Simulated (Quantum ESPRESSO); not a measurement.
# Carriers in LaP (invented, zincblende type), part 4 of 6

Wanted: the gap, valleys, effective masses and constant-relaxation-time transport of LaP (invented, zincblende type).

Quantum ESPRESSO 7.5; DFT PBE, scalar-relativistic, plane waves, SSSP efficiency pseudopotentials.

So far, gap on the ground-state mesh (eV): step 2 (a first look on a coarse mesh) 1.42; step 3 (relaxing the structure) 1.55. The relaxed cell has a = 6.628 Å (conventional setting).

## 5. Bands over the whole zone

A mesh of 18×18×18 points at fixed density shows where the extrema lie and feeds the interpolation.

Input file nscf.in:

```
&control
  verbosity = 'high'
   calculation = 'nscf'
   prefix = 'x'
   outdir = './tmp'
   pseudo_dir = './pseudo'
/
&system
  nbnd = 16
   ibrav = 0
   nat = 2
   ntyp = 2
   ecutwfc = 45.0
   ecutrho = 360.0
   occupations = 'fixed'
/
&electrons
  diago_full_acc = .true.
  diago_thr_init = 1.0d-9
   conv_thr = 1.0d-12
   mixing_beta = 0.7
   electron_maxstep = 100
/
ATOMIC_SPECIES
 La    138.9055  La.upf
 P      30.9738  P.upf
CELL_PARAMETERS angstrom
     0.000000000    3.314204307    3.314204307
     3.314204307    0.000000000    3.314204307
     3.314204307    3.314204307    0.000000000
ATOMIC_POSITIONS crystal
 La     0.000000000   0.000000000   0.000000000
 P      0.250000000   0.250000000   0.250000000
K_POINTS automatic
 18 18 18 0 0 0
```

Run with:

```
$ OMP_NUM_THREADS=1 mpirun -n 4 pw.x -nk 4 -in nscf.in > nscf.out
```

What it wrote:

```text
[banner, memory and clock lines left out]
Program PWSCF v.7.5

     file La.upf: wavefunction(s)  6S 0P 5D 0D 4F 0F renormalized

     Atomic positions and unit cell read from directory:
     ./tmp/x.save/

     Message from routine setup:
     using ibrav=0 with symmetry is DISCOURAGED, use correct ibrav instead

     G-vector sticks info

     bravais-lattice index     =            0
     lattice parameter (alat)  =       8.8571  a.u.
     unit-cell volume          =     491.3200 (a.u.)^3
     number of atoms/cell      =            2
     number of atomic types    =            2
     number of electrons       =        16.00
     number of Kohn-Sham states=           16
     kinetic-energy cutoff     =      45.0000  Ry
     charge density cutoff     =     360.0000  Ry
     Exchange-correlation= PBE
                           (   1   4   3   4   0   0   0)

     celldm(1)=   8.857133  celldm(2)=   0.000000  celldm(3)=   0.000000
     celldm(4)=   0.000000  celldm(5)=   0.000000  celldm(6)=   0.000000

     crystal axes: (cart. coord. in units of alat)
               a(1) = (   0.000000   0.707107   0.707107 )
               a(2) = (   0.707107   0.000000   0.707107 )
               a(3) = (   0.707107   0.707107   0.000000 )

     reciprocal axes: (cart. coord. in units 2 pi/alat)
               b(1) = ( -0.707107  0.707107  0.707107 )
               b(2) = (  0.707107 -0.707107  0.707107 )
               b(3) = (  0.707107  0.707107 -0.707107 )

     PseudoPot. # 1 for La read from file:
     ./pseudo/La.upf
     Pseudo is Projector augmented-wave + core cor, Zval = 11.0
     Shape of augmentation charge: BESSEL
     Using radial grid of 1101 points,  8 beta functions with:
                l(1) =   0
                l(2) =   0
                l(3) =   1
                l(4) =   1
                l(5) =   2
                l(6) =   2
                l(7) =   3
                l(8) =   3
     Q(r) pseudized with 0 coefficients

     PseudoPot. # 2 for P  read from file:
     ./pseudo/P.upf
     Pseudo is Ultrasoft + core correction, Zval =  5.0
     Using radial grid of 1147 points,  6 beta functions with:
                l(1) =   0
                l(2) =   0
                l(3) =   1
                l(4) =   1
                l(5) =   2
                l(6) =   2
     Q(r) pseudized with 0 coefficients

     atomic species   valence    mass     pseudopotential
     La               11.00   138.90550     La( 1.00)
     P                 5.00    30.97380     P ( 1.00)

     24 Sym. Ops. (no inversion) found

   Cartesian axes

     site n.     atom                  positions (alat units)
         1        La     tau(   1) = (   0.0000000   0.0000000   0.0000000  )
         2        P      tau(   2) = (   0.3535534   0.3535534   0.3535534  )

   Crystallographic axes

     site n.     atom                  positions (cryst. coord.)
         1        La     tau(   1) = (  0.0000000  0.0000000  0.0000000  )
         2        P      tau(   2) = (  0.2500000  0.2500000  0.2500000  )

     number of k points=   195
                       cart. coord. in units 2pi/alat
        k(    1) = (   0.0000000   0.0000000   0.0000000), wk =   0.0003429
        k(    2) = (   0.0392837   0.0392837  -0.0392837), wk =   0.0027435
        k(    3) = (   0.0785674   0.0785674  -0.0785674), wk =   0.0027435
        k(    4) = (   0.1178511   0.1178511  -0.1178511), wk =   0.0027435
        k(    5) = (   0.1571348   0.1571348  -0.1571348), wk =   0.0027435
        k(    6) = (   0.1964186   0.1964186  -0.1964186), wk =   0.0027435
        [...]

                       cryst. coord.
        k(    1) = (   0.0000000   0.0000000   0.0000000), wk =   0.0003429
        k(    2) = (  -0.0000000  -0.0000000   0.0555556), wk =   0.0027435
        k(    3) = (  -0.0000000  -0.0000000   0.1111111), wk =   0.0027435
        k(    4) = (   0.0000000   0.0000000   0.1666667), wk =   0.0027435
        k(    5) = (  -0.0000000  -0.0000000   0.2222222), wk =   0.0027435
        k(    6) = (  -0.0000000  -0.0000000   0.2777778), wk =   0.0027435
        [...]

     Dense  grid:    56833 G-vectors     FFT dimensions: (  54,  54,  54)

     Smooth grid:    19987 G-vectors     FFT dimensions: (  40,  40,  40)

     Dynamical RAM for                 wfc:       0.61 MB

     Dynamical RAM for     wfc (w. buffer):       0.61 MB

     Dynamical RAM for           str. fact:       1.73 MB

     Dynamical RAM for           local pot:       0.00 MB

     Dynamical RAM for          nlocal pot:       1.91 MB

     Dynamical RAM for                qrad:       7.31 MB

     Dynamical RAM for          rho,v,vnew:       6.21 MB

     Dynamical RAM for           G-vectors:       3.40 MB

     Dynamical RAM for          h,s,v(r/c):       0.05 MB

     Dynamical RAM for          <psi|beta>:       0.01 MB

     Dynamical RAM for                 psi:       1.22 MB

     Dynamical RAM for                hpsi:       1.22 MB

     Dynamical RAM for                spsi:       1.22 MB

     Dynamical RAM for      wfcinit/wfcrot:       1.23 MB

     Dynamical RAM for           addusdens:     121.19 MB

     The potential is recalculated from file :
     ./tmp/x.save/charge-density

     negative rho (up, down):  8.813E-05 0.000E+00
     Starting wfcs are   36 randomized atomic wfcs
     Checking if some PAW data can be deallocated...
       PAW data deallocated on    2 nodes for type:  1

     Band Structure Calculation
     Davidson diagonalization with overlap

     Computing kpt #:     1  of    49 on this pool

     Computing kpt #:     2  of    49 on this pool

     Computing kpt #:     3  of    49 on this pool

     Computing kpt #:     4  of    49 on this pool

     Computing kpt #:     5  of    49 on this pool

     Computing kpt #:     6  of    49 on this pool

     Computing kpt #:     7  of    49 on this pool

     Computing kpt #:     8  of    49 on this pool

     Computing kpt #:     9  of    49 on this pool

     Computing kpt #:    10  of    49 on this pool

     Computing kpt #:    11  of    49 on this pool
     c_bands:  2 eigenvalues not converged

     Computing kpt #:    12  of    49 on this pool

     Computing kpt #:    13  of    49 on this pool

     Computing kpt #:    14  of    49 on this pool

     Computing kpt #:    15  of    49 on this pool

     Computing kpt #:    16  of    49 on this pool

[...]
c_bands:  1 eigenvalues not converged

[...]
Computing kpt #:    42  of    49 on this pool

     Computing kpt #:    43  of    49 on this pool

     Computing kpt #:    44  of    49 on this pool

     Computing kpt #:    45  of    49 on this pool

     Computing kpt #:    46  of    49 on this pool

     Computing kpt #:    47  of    49 on this pool

     Computing kpt #:    48  of    49 on this pool

     Computing kpt #:    49  of    49 on this pool

     ethr =  1.00E-09,  avg # of iterations = 74.2

     End of band structure calculation

          k = 0.0000 0.0000 0.0000 (  2445 PWs)   bands (ev):

   -26.1760  -9.8301  -9.8301  -9.8301  -2.6973   4.4589   4.4589   4.4589
     7.4555   8.5536   8.5536   8.5536   8.7389   8.7389   8.7389   8.7502

          k = 0.0393 0.0393-0.0393 (  2517 PWs)   bands (ev):

   -26.1755  -9.8399  -9.8312  -9.8312  -2.6784   4.4336   4.4727   4.4727
     7.5173   8.5277   8.5277   8.5505   8.6967   8.6967   8.7390   8.8031

          k = 0.0786 0.0786-0.0786 (  2532 PWs)   bands (ev):

   -26.1742  -9.8680  -9.8344  -9.8344  -2.6246   4.3734   4.5121   4.5121
     7.6755   8.4608   8.4608   8.5422   8.6749   8.6749   8.7395   8.8563

          k = 0.1179 0.1179-0.1179 (  2535 PWs)   bands (ev):

   -26.1723  -9.9103  -9.8393  -9.8393  -2.5443   4.3132   4.5709   4.5709
     7.8658   8.3859   8.3859   8.5310   8.6685   8.6685   8.7404   8.9042

     [... levels at further points cut ...]
          k =-0.7071 0.3143-0.0000 (  2500 PWs)   bands (ev):

   -26.1563 -10.1047  -9.9669  -9.9230  -1.9383   4.4589   4.8199   5.6828
     7.2082   8.2399   8.4482   8.5417   8.6191   8.7160   8.8131   8.8839

     highest occupied, lowest unoccupied level (ev):     5.6828    7.2063

     XML data file, pseudopotentials, collected wavefunctions
```

Elapsed: 32 s, on 4 MPI ranks of AMD EPYC 9R14 (Zen 4), shared host; peak memory 0.2 GiB.

Numbers from this step:

```
gap on the band mesh : 1.523 eV
```

## 6. Bands along a path

The levels are followed along a path through the zone.

A path through the symmetry points, for the eye.

bands.in, as its differences from nscf.in of step 5:

```diff
@@ -2,3 +2,3 @@
   verbosity = 'high'
-   calculation = 'nscf'
+   calculation = 'bands'
    prefix = 'x'
@@ -33,3 +33,12 @@
  P      0.250000000   0.250000000   0.250000000
-K_POINTS automatic
- 18 18 18 0 0 0
+K_POINTS crystal
+ 50
+   0.000000000  0.000000000  0.000000000 1
+  -0.062500000 -0.062500000  0.000000000 1
+  -0.125000000 -0.125000000  0.000000000 1
+  -0.187500000 -0.187500000  0.000000000 1
+  -0.250000000 -0.250000000  0.000000000 1
+  -0.312500000 -0.312500000  0.000000000 1
+  -0.375000000 -0.375000000  0.000000000 1
+  -0.437500000 -0.437500000  0.000000000 1
+      [... 42 more points cut here ...]
```

Run with:

```
$ OMP_NUM_THREADS=1 mpirun -n 4 pw.x -nk 4 -in bands.in > bands.out
```

What it wrote:

```text
[banner, memory and clock lines left out]
Program PWSCF v.7.5

     file La.upf: wavefunction(s)  6S 0P 5D 0D 4F 0F renormalized

     Atomic positions and unit cell read from directory:
     ./tmp/x.save/

     Message from routine setup:
     using ibrav=0 with symmetry is DISCOURAGED, use correct ibrav instead

     G-vector sticks info

     bravais-lattice index     =            0
     lattice parameter (alat)  =       8.8571  a.u.
     unit-cell volume          =     491.3200 (a.u.)^3
     number of atoms/cell      =            2
     number of atomic types    =            2
     number of electrons       =        16.00
     number of Kohn-Sham states=           16
     kinetic-energy cutoff     =      45.0000  Ry
     charge density cutoff     =     360.0000  Ry
     Exchange-correlation= PBE
                           (   1   4   3   4   0   0   0)

     celldm(1)=   8.857133  celldm(2)=   0.000000  celldm(3)=   0.000000
     celldm(4)=   0.000000  celldm(5)=   0.000000  celldm(6)=   0.000000

     crystal axes: (cart. coord. in units of alat)
               a(1) = (   0.000000   0.707107   0.707107 )
               a(2) = (   0.707107   0.000000   0.707107 )
               a(3) = (   0.707107   0.707107   0.000000 )

     reciprocal axes: (cart. coord. in units 2 pi/alat)
               b(1) = ( -0.707107  0.707107  0.707107 )
               b(2) = (  0.707107 -0.707107  0.707107 )
               b(3) = (  0.707107  0.707107 -0.707107 )

     PseudoPot. # 1 for La read from file:
     ./pseudo/La.upf
     Pseudo is Projector augmented-wave + core cor, Zval = 11.0
     Shape of augmentation charge: BESSEL
     Using radial grid of 1101 points,  8 beta functions with:
                l(1) =   0
                l(2) =   0
                l(3) =   1
                l(4) =   1
                l(5) =   2
                l(6) =   2
                l(7) =   3
                l(8) =   3
     Q(r) pseudized with 0 coefficients

     PseudoPot. # 2 for P  read from file:
     ./pseudo/P.upf
     Pseudo is Ultrasoft + core correction, Zval =  5.0
     Using radial grid of 1147 points,  6 beta functions with:
                l(1) =   0
                l(2) =   0
                l(3) =   1
                l(4) =   1
                l(5) =   2
                l(6) =   2
     Q(r) pseudized with 0 coefficients

     atomic species   valence    mass     pseudopotential
     La               11.00   138.90550     La( 1.00)
     P                 5.00    30.97380     P ( 1.00)

     24 Sym. Ops. (no inversion) found

   Cartesian axes

     site n.     atom                  positions (alat units)
         1        La     tau(   1) = (   0.0000000   0.0000000   0.0000000  )
         2        P      tau(   2) = (   0.3535534   0.3535534   0.3535534  )

   Crystallographic axes

     site n.     atom                  positions (cryst. coord.)
         1        La     tau(   1) = (  0.0000000  0.0000000  0.0000000  )
         2        P      tau(   2) = (  0.2500000  0.2500000  0.2500000  )

     number of k points=    50
                       cart. coord. in units 2pi/alat
        k(    1) = (   0.0000000   0.0000000   0.0000000), wk =   0.0400000
        k(    2) = (   0.0000000   0.0000000  -0.0883883), wk =   0.0400000
        k(    3) = (   0.0000000   0.0000000  -0.1767767), wk =   0.0400000
        k(    4) = (   0.0000000   0.0000000  -0.2651650), wk =   0.0400000
        k(    5) = (   0.0000000   0.0000000  -0.3535534), wk =   0.0400000
        k(    6) = (  -0.0000000  -0.0000000  -0.4419417), wk =   0.0400000
        [...]

                       cryst. coord.
        k(    1) = (   0.0000000   0.0000000   0.0000000), wk =   0.0400000
        k(    2) = (  -0.0625000  -0.0625000   0.0000000), wk =   0.0400000
        k(    3) = (  -0.1250000  -0.1250000   0.0000000), wk =   0.0400000
        k(    4) = (  -0.1875000  -0.1875000   0.0000000), wk =   0.0400000
        k(    5) = (  -0.2500000  -0.2500000   0.0000000), wk =   0.0400000
        k(    6) = (  -0.3125000  -0.3125000  -0.0000000), wk =   0.0400000
        [...]

     Dense  grid:    56833 G-vectors     FFT dimensions: (  54,  54,  54)

     Smooth grid:    19987 G-vectors     FFT dimensions: (  40,  40,  40)

     Dynamical RAM for                 wfc:       0.61 MB

     Dynamical RAM for     wfc (w. buffer):       0.61 MB

     Dynamical RAM for           str. fact:       1.73 MB

     Dynamical RAM for           local pot:       0.00 MB

     Dynamical RAM for          nlocal pot:       1.91 MB

     Dynamical RAM for                qrad:       7.31 MB

     Dynamical RAM for          rho,v,vnew:       6.21 MB

     Dynamical RAM for           G-vectors:       3.40 MB

     Dynamical RAM for          h,s,v(r/c):       0.05 MB

     Dynamical RAM for          <psi|beta>:       0.01 MB

     Dynamical RAM for                 psi:       1.22 MB

     Dynamical RAM for                hpsi:       1.22 MB

     Dynamical RAM for                spsi:       1.22 MB

     Dynamical RAM for      wfcinit/wfcrot:       1.23 MB

     Dynamical RAM for           addusdens:     121.19 MB

     The potential is recalculated from file :
     ./tmp/x.save/charge-density

     negative rho (up, down):  8.813E-05 0.000E+00
     Starting wfcs are   36 randomized atomic wfcs
     Checking if some PAW data can be deallocated...
       PAW data deallocated on    2 nodes for type:  1

     Band Structure Calculation
     Davidson diagonalization with overlap

     Computing kpt #:     1  of    13 on this pool

     Computing kpt #:     2  of    13 on this pool

     Computing kpt #:     3  of    13 on this pool

     Computing kpt #:     4  of    13 on this pool

     Computing kpt #:     5  of    13 on this pool

     Computing kpt #:     6  of    13 on this pool

     Computing kpt #:     7  of    13 on this pool

     Computing kpt #:     8  of    13 on this pool

     Computing kpt #:     9  of    13 on this pool

     Computing kpt #:    10  of    13 on this pool

     Computing kpt #:    11  of    13 on this pool

     Computing kpt #:    12  of    13 on this pool

     Computing kpt #:    13  of    13 on this pool

     ethr =  1.00E-09,  avg # of iterations = 72.1

     End of band structure calculation

          k = 0.0000 0.0000 0.0000 (  2445 PWs)   bands (ev):

   -26.1760  -9.8301  -9.8301  -9.8301  -2.6973   4.4589   4.4589   4.4589
     7.4555   8.5536   8.5536   8.5536   8.7389   8.7389   8.7389   8.7502

          k = 0.0000 0.0000-0.0884 (  2525 PWs)   bands (ev):

   -26.1752  -9.8433  -9.8336  -9.8336  -2.6655   4.3970   4.4927   4.4927
     7.5577   8.4522   8.5598   8.5598   8.6546   8.7404   8.7404   8.7501

          k = 0.0000 0.0000-0.1768 (  2541 PWs)   bands (ev):

   -26.1731  -9.8805  -9.8436  -9.8436  -2.5762   4.2490   4.5921   4.5921
     7.7941   8.2000   8.5761   8.5761   8.5906   8.7453   8.7453   8.7490

          k = 0.0000 0.0000-0.2652 (  2517 PWs)   bands (ev):

   -26.1699  -9.9346  -9.8585  -9.8585  -2.4461   4.0839   4.7515   4.7515
     7.8146   8.1115   8.5465   8.5957   8.5957   8.7474   8.7540   8.7540

     [... levels at further points cut ...]
          k = 0.0000 0.0000-0.7071 (  2498 PWs)   bands (ev):

   -26.1563 -10.1472  -9.9213  -9.9213  -1.9489   3.7922   5.6758   5.6758
     7.3073   8.2850   8.4774   8.5717   8.5717   8.7565   8.7987   8.7987

     XML data file, pseudopotentials, collected wavefunctions
```

Run time: 10 s. Hardware: 4 MPI ranks; peak memory 0.2 GiB; 40 s of CPU time.

The electronic bands at the labelled points (eV, zero at the Fermi or highest occupied level of the dense run; v1 is the highest filled band, c1 the lowest empty one):

```tsv
point	v3	v2	v1	c1	c2	c3	c4
Γ	-1.22	-1.22	-1.22	1.77	2.87	2.87	2.87
X	-1.89	-0.01	-0.01	1.62	2.60	2.79	2.89
U	-1.49	-0.36	-0.27	1.53	2.69	2.71	2.88
jump to K	-1.49	-0.36	-0.27	1.53	2.69	2.71	2.88
Γ	-1.22	-1.22	-1.22	1.77	2.87	2.87	2.87
L	-1.09	-0.83	-0.83	2.48	2.69	2.71	2.71
W	-1.13	-0.96	0.00	1.52	2.56	2.77	2.86
X	-1.89	-0.01	-0.01	1.62	2.60	2.79	2.89
```

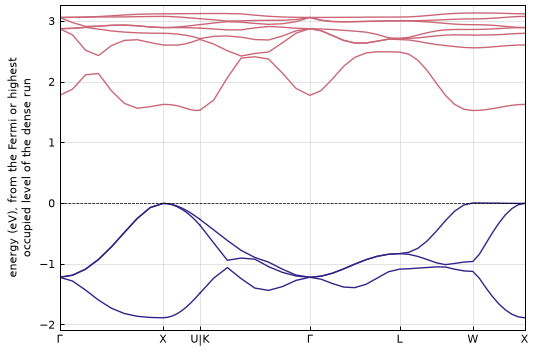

Electronic bands along the path; lines of filled and empty bands in two colours.

The path shows a direct gap of 1.52 eV (valence top at W, conduction bottom at W).

[end of part 4 of 6]

[Launcher and loader lines and one remark on files are left out of these logs.]

[Logs are printed without paths, hosts, clocks, repeated set-up lines and the standing remarks that a program may print on its own settings, such as how far it seeks lower states.]

[Hosts, paths, dates, database ids (printed as entryN), source tags and the programs' standing remarks are cut or masked in the printed files.]
